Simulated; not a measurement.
Consider VSe2 (1T sheet).

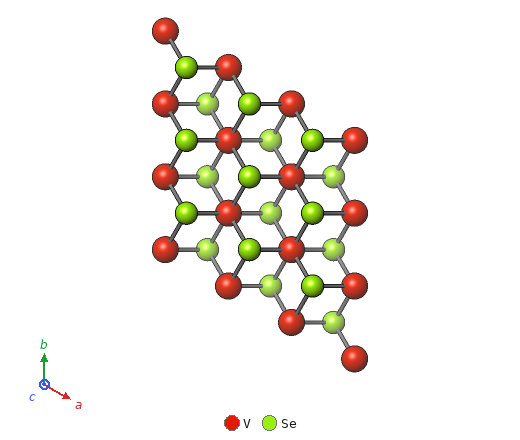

The structure (vanadium red, selenium green). 3×3×1 cells are drawn. Some periodic images of atoms are drawn too.

The cell holds 3 atoms: 1 V and 2 Se. Its edges and angles: a = 3.330 Å, b = 3.330 Å, c = 29.711 Å, α = 90.0°, β = 90.0°, γ = 120.0°. Vacuum lies along c.

```xyz
3
Lattice="0.0000 -2.3550 2.3550 2.3550 0.0000 -2.3550 17.1539 17.1539 17.1539" Properties=species:S:1:pos:R:3
V     5.4720    5.4720    5.4720
Se    7.9540    5.5990    5.5990
Se    5.3450    2.9901    5.3450
```

The structure was relaxed with PBE. The structure was generated from a model, not taken from a measurement. The runs that relaxed it are not among those shown. The program's search for lower electronic states was switched off, so nothing shows that the state found is the lowest. PAW set soft_2, made with PBE.

A constrained-RPA run (non-magnetic PBE; V t2g + anion p, bands v7 to c2, 6×6×1 mesh, medium accuracy) builds 9 functions on bands 7.1 eV wide, with 13.0 electrons in the window. The bare on-site interaction is 17.4 eV and the bare J 0.63 eV.

What U and J survive the screening?

On the V t2g shell, U = 4.61 eV (27 % of the bare value), U′ = 3.62 eV, J = 0.49 eV.

The parent state is non-magnetic and the interaction static (zero frequency); U depends on the window and the orbitals, so it belongs to this model alone. A window that holds the anion p bands defines a model with explicit ligands; its U belongs to that model and is not the U of DFT+U.

The run (SCF and constrained RPA, PBE, VSe2, 3 atoms, k-mesh 12×12×1, cutoff 420 eV, screening k-mesh 6×6×1) took 2.9 min on 8 threads of Arm Neoverse V2, shared host.

[Paths, hosts, dates, memory and timing lines, banners, echoed tables and standing remarks are left out of the program output.]

[Logs are printed without paths, hosts, clocks, repeated set-up lines and the standing remarks that a program may print on its own settings, such as how far it seeks lower states.]

[Runs of the session that timed out or met a known fault of the program may be left out.]

[Hosts, paths, dates, database ids (printed as entryN), source tags and the programs' standing remarks are cut or masked in the printed files.]
